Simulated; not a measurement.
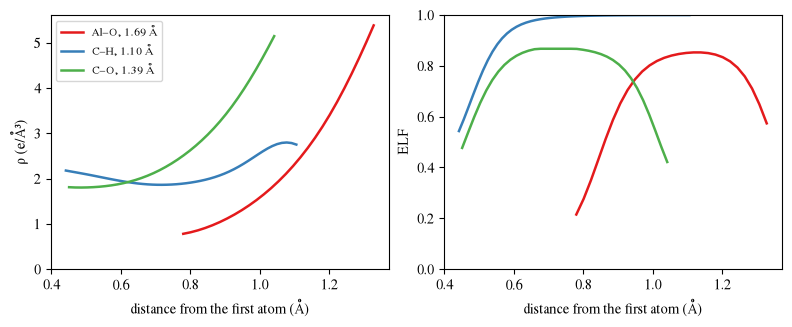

Figure 1: C3H9AlO3 (Al(OMe)3). Total electron density and ELF along straight lines between neighbouring atoms. The curves leave out the atomic cores.

Geometry: PBE0-D4/def2-SVP.

Computed with RKS PBE0-D4/def2-TZVP.

```xyz
16

Al    0.0021    0.0008   -0.0014
O     1.4165    0.2172   -0.8929
C     2.6504   -0.4046   -1.0302
H     2.7457   -1.3163   -0.4118
H     3.4681    0.2803   -0.7412
H     2.8254   -0.6954   -2.0816
O    -1.2855    1.0727   -0.1870
C    -1.5854    2.2074   -0.9284
H    -0.7578    2.5218   -1.5909
H    -1.8205    3.0577   -0.2630
H    -2.4733    2.0358   -1.5635
O    -0.1246   -1.2889    1.0768
C    -1.0655   -1.8031    1.9589
H    -0.6557   -1.8475    2.9841
H    -1.3455   -2.8337    1.6752
H    -1.9944   -1.2043    1.9969
```

Compare the contacts.

Answer. Al–O (1.69 Å): ρ at the midpoint is about 0.91 e/Å³; the ELF peaks at about 0.85 in the valence shell of O, 0.6 Å from its nucleus, and is about 0.45 at the midpoint.
C–H (1.10 Å): the density is about 2 e/Å³ at the midpoint; the ELF climbs to about 1 towards the hydrogen, as it does in any bond to H (a covalent bond by its length).
C–O (1.39 Å): ρ is about 2.1 e/Å³ halfway, with its minimum of 1.8 e/Å³ about 0.5 Å from C; the ELF peaks at about 0.85 between the atoms: a shared but strongly polarised pair.

Time and hardware: the PBE0-D4/def2-TZVP single point behind this (16 atoms in its input) took 3.9 s (wall time) on one NVIDIA H100 GPU, with 2 threads of AMD EPYC 7R13. Command: `dft run in.yaml --threads 2 --pin off --events-out ev --progress --plain --max-ram 31744MiB --backend cuda --devices 0, --max-vram 18GiB`. The host and GPU were shared, and the program was a development build.
